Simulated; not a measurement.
Single-point calculation, with input and output: AlClO

AlClO, computed with r2SCAN/def2-TZVPP, RKS.

The geometry was optimised with r2SCAN/def2-SVP.

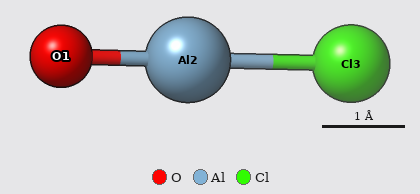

**Figure 1.** The structure as given in the input (ball-and-stick view, seen at a tilt; atoms are numbered from 1 in the order of the input). Sticks mark near contacts. Bond lengths as drawn: Al–Cl 2.07 Å and Al–O 1.61 Å.

### The input
```yaml
crystal:
  periodic: [false, false, false]
  atoms:
    - {symbol: O, position_ang: [1.156110, 0.210161, 1.326785]}
    - {symbol: Al, position_ang: [0.034364, 0.505486, 0.215903]}
    - {symbol: Cl, position_ang: [-1.412974, 0.895253, -1.214089]}
basis:
  gaussian: {orbitals: def2-TZVPP}
hamiltonian: {xc: {name: r2SCAN}}
```

Hardware: 1 thread of Arm Neoverse V2, 112 GiB of memory available, shared host.

Run as:
```bash
dft run run.yaml --threads 1 --pin off --max-ram 3480MiB --events-out events.jsonl --progress --plain --runs-dir runs
```

### Output
```
Functional definition: r2SCAN
  name "r2SCAN"
  parameter k0 = 0.174
  parameter k1 = 0.065
  parameter a1 = 4.9479
  exchange = r2scan_x(k0 = k0, k1 = k1, a1 = a1)
  correlation = r2scan_c
714 factors; their error is unknown
mean field evaluation 1: about -21154.8581 eV, gradient 7.9e1 eV
mean field evaluation 2: about -20966.9085 eV, gradient 1.8e2 eV
mean field evaluation 4: about -21165.0048 eV, gradient 3.0e1 eV
mean field evaluation 8: about -21166.9163 eV, gradient 3.6e-1 eV
mean field evaluation 16: about -21166.9038 eV, gradient 4.7e-4 eV
mean field -21166.90383624 eV, -777.8693685390 hartree, gradient 3.7e-5 eV, S^2 0.000000; 0 other end points of the search recorded, 0 dependent functions left out
reference -21166.90384607 eV, -777.8693689002 hartree; 19, 19 occupied and 96, 96 virtual orbitals, 714 factors
Total energy: -21166.90384607 eV, -777.8693689002 hartree
```

### Summary

```csv
quantity,value
outcome,converged
total energy,−777.869369 hartree
basis functions,115
SCF solution under orbital rotations,stable
wall time,3.6 s
peak memory,0.13 GiB
```
